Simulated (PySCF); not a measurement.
NMR shielding calculation, with input and output: C₅H₁₃N

The run: NMR shielding calculation of C₅H₁₃N, SMILES CNC(C)(C)C. Method and program: GIAO KT3/pcSseg-2 NMR shielding, non-relativistic, gas phase (PySCF 2.14.0).

The geometry comes from this level: PBE0-D3(BJ)/def2-TZVP. Figures and captions count atoms from 1; the log counts them from 0 in places.

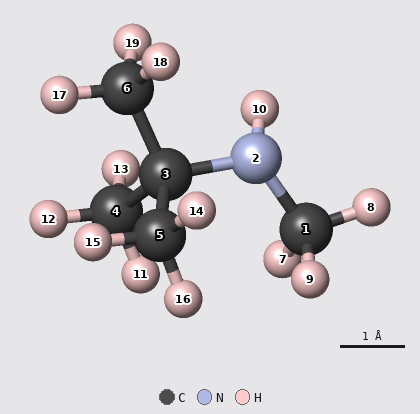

Figure 1. The input geometry (ball-and-stick view, seen at a tilt; atoms are numbered from 1 in the order of the input). Bond lengths as drawn: C–C 1.52 to 1.53 Å, C–H 1.09 to 1.10 Å, C–N 1.45 to 1.46 Å and H–N 1.01 Å.

Input file
```
{"job": {"kind": "nmr", "xc": "KT3", "basis": "pcSseg-2", "pop": false}, "charge": 0, "multiplicity": 1}
C      2.103553    -0.198236    -0.160355
N      0.950238    -0.342849     0.699356
C     -0.360839    -0.028812     0.126105
C     -0.440610     1.382873    -0.461250
C     -0.691368    -1.053804    -0.953362
C     -1.365476    -0.157769     1.263429
H      2.250365     0.808074    -0.582143
H      2.999724    -0.454148     0.408036
H      2.043402    -0.901366    -0.993484
H      1.079438     0.214457     1.534773
H      0.244123     1.508536    -1.302232
H     -1.449318     1.595741    -0.824298
H     -0.190519     2.131609     0.295958
H     -0.596827    -2.064912    -0.552655
H     -1.713675    -0.912307    -1.311111
H     -0.027590    -0.961215    -1.815683
H     -2.378826     0.053989     0.915906
H     -1.339071    -1.167095     1.678622
H     -1.134464     0.548361     2.067350
```

The first line tells a small driver script what to run in PySCF; the rest is the geometry in Å.

Command:
```bash
OMP_NUM_THREADS=2 python <driver script> task.json out
```

Log
```
coarse grid: 14552 points
cycle   1  E = -257.1064102807  dE =  2.287e-01  |g| = 6.654e-01  |ddm| = 2.645e+00
cycle   2  E = -256.9144423557  dE =  1.920e-01  |g| = 1.069e+00  |ddm| = 2.248e+00
cycle   3  E = -257.2250655744  dE = -3.106e-01  |g| = 1.502e-01  |ddm| = 1.811e+00
cycle   4  E = -257.2298581157  dE = -4.793e-03  |g| = 4.168e-02  |ddm| = 1.653e-01
cycle   5  E = -257.2302144650  dE = -3.563e-04  |g| = 1.012e-02  |ddm| = 4.385e-02
cycle   6  E = -257.2302312444  dE = -1.678e-05  |g| = 5.074e-03  |ddm| = 1.269e-02
cycle   7  E = -257.2302369397  dE = -5.695e-06  |g| = 6.431e-04  |ddm| = 4.360e-03
final grid: 136872 points
cycle   8  E = -257.2422210060  dE = -5.297e-04  |g| = 4.236e-03  |ddm| = 1.971e-01
cycle   9  E = -257.2422198947  dE =  1.111e-06  |g| = 4.094e-03  |ddm| = 7.537e-03
cycle  10  E = -257.2422229771  dE = -3.082e-06  |g| = 1.684e-03  |ddm| = 4.381e-03
cycle  11  E = -257.2422235253  dE = -5.483e-07  |g| = 5.141e-04  |ddm| = 1.814e-03
cycle  12  E = -257.2422235885  dE = -6.311e-08  |g| = 9.206e-05  |ddm| = 6.045e-04
cycle  13  E = -257.2422235904  dE = -1.997e-09  |g| = 2.342e-05  |ddm| = 1.183e-04
cycle  14  E = -257.2422235906  dE = -1.221e-10  |g| = 7.064e-06  |ddm| = 2.435e-05
```

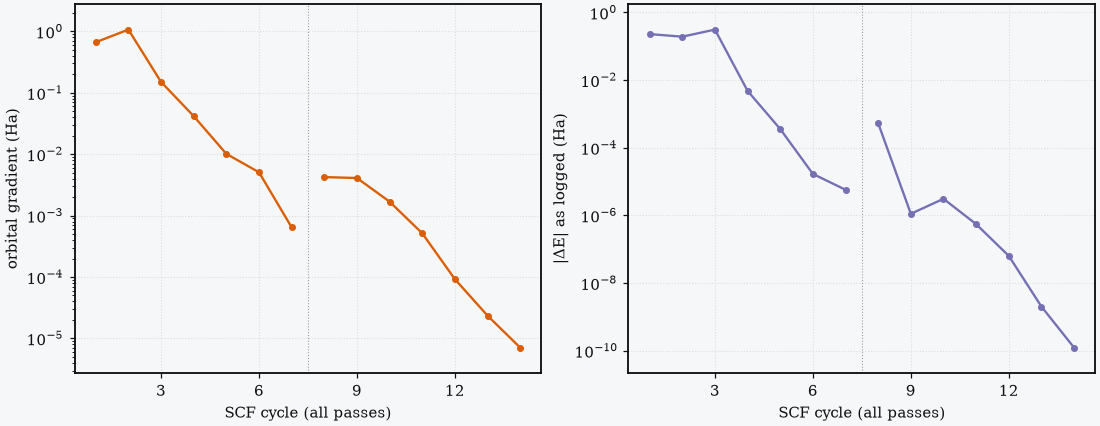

Figure 2. Convergence of the self-consistent field: orbital gradient and size of the energy change against the SCF cycle. The dotted line marks the change from a coarse to the final integration grid. The first 7 cycles use a coarse grid, the final grid takes over at cycle 8, and the field converges after 14 cycles in all.

```
converged SCF energy = -257.2422235906

GIAO shielding tensors (ppm)
atom      isotropic    diamagn.    paramagn.     s11        s22        s33       span
  0 C      151.132     240.563     -89.432    128.805    141.600    182.991     54.186
  1 N      189.110     313.246    -124.136    152.113    175.971    239.246     87.132
  2 C      128.907     244.625    -115.719    112.259    123.847    150.615     38.356
  3 C      156.831     245.633     -88.802    128.398    156.167    185.929     57.530
  4 C      156.292     243.963     -87.671    132.959    150.699    185.219     52.260
  5 C      148.794     242.124     -93.329    128.745    133.260    184.378     55.634
  6 H       28.917      30.974      -2.057     24.055     27.456     35.239     11.184
  7 H       29.154      28.133       1.020     24.759     27.010     35.693     10.934
  8 H       29.265      31.142      -1.877     24.905     28.149     34.741      9.835
  9 H       31.611      34.845      -3.234     22.783     32.649     39.400     16.617
 10 H       29.746      32.621      -2.875     25.781     28.908     34.550      8.769
 11 H       30.561      31.386      -0.825     26.989     28.617     36.076      9.087
 12 H       31.239      31.983      -0.745     28.082     28.471     37.163      9.080
 13 H       30.839      30.895      -0.056     27.626     28.005     36.887      9.261
 14 H       30.790      31.036      -0.246     27.438     28.729     36.204      8.766
 15 H       30.154      32.329      -2.175     26.291     29.124     35.048      8.757
 16 H       30.566      30.366       0.200     27.228     28.109     36.361      9.133
 17 H       30.428      30.180       0.248     27.307     28.196     35.782      8.475
 18 H       30.877      31.099      -0.222     27.827     28.601     36.202      8.374
```

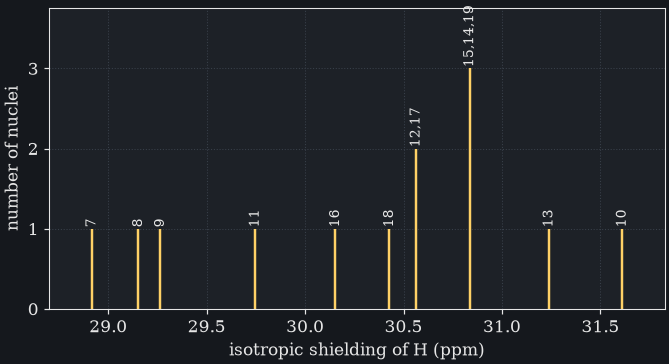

Figure 3. Isotropic shieldings of the hydrogen nuclei in this fixed geometry, labelled by atom number; shielding grows to the right, so chemical shift grows to the left. The least shielded is H7 (28.9 ppm), the most shielded H10 (31.6 ppm).

Key numbers

```json
{"quantity": "outcome", "value": "converged"}
{"quantity": "total energy", "value": "−257.242224 hartree"}
{"quantity": "HOMO", "value": "−5.05 eV"}
{"quantity": "LUMO", "value": "−0.35 eV"}
{"quantity": "dipole moment", "value": "0.78 D"}
{"quantity": "isotropic shielding, C", "value": "128.9 to 156.8 ppm"}
{"quantity": "isotropic shielding, N", "value": "189.1 ppm"}
{"quantity": "isotropic shielding, H", "value": "28.9 to 31.6 ppm"}
{"quantity": "hardware", "value": "2 CPU threads, shared host"}
{"quantity": "wall time", "value": "34 s (CPU time 77 s)"}
{"quantity": "peak memory", "value": "1.9 GiB"}
```

Hardware used: 2 threads of AMD EPYC 9R45. The machine was shared with other jobs.
